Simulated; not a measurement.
# How the atoms of ReS₂ vibrate

A single layer of ReS₂ with a rectangular cell, 3.4 Å from its lowest to its highest nuclei, with a = 2.993 Å and b = 5.624 Å in the plane. The arrows show how the atoms move in three of the vibrations at the zone centre; half a period later all arrows turn round. Modes computed with PBEsol by linear response.

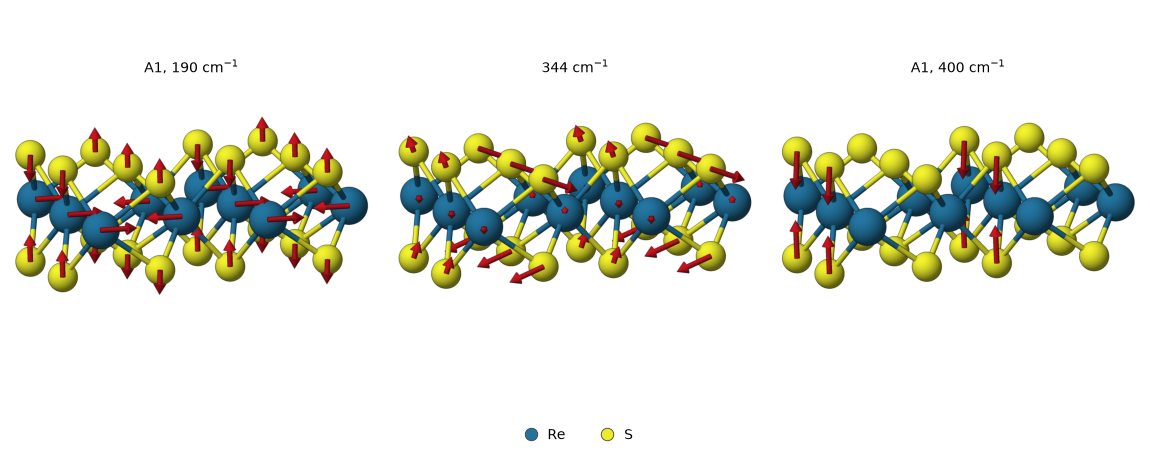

- The A1 mode at 190 cm⁻¹: Re has 86 % of the kinetic energy.
- The mode at 344 cm⁻¹: S has 86 % of the kinetic energy.
- The A1 mode at 400 cm⁻¹: S has 92 % of the kinetic energy.

The run (DFPT phonons, PBEsol, ReS2, 6 atoms, k-mesh 12×6×1, cutoff 420 eV) took 3.7 min on 4 threads of Arm Neoverse V1, shared host.
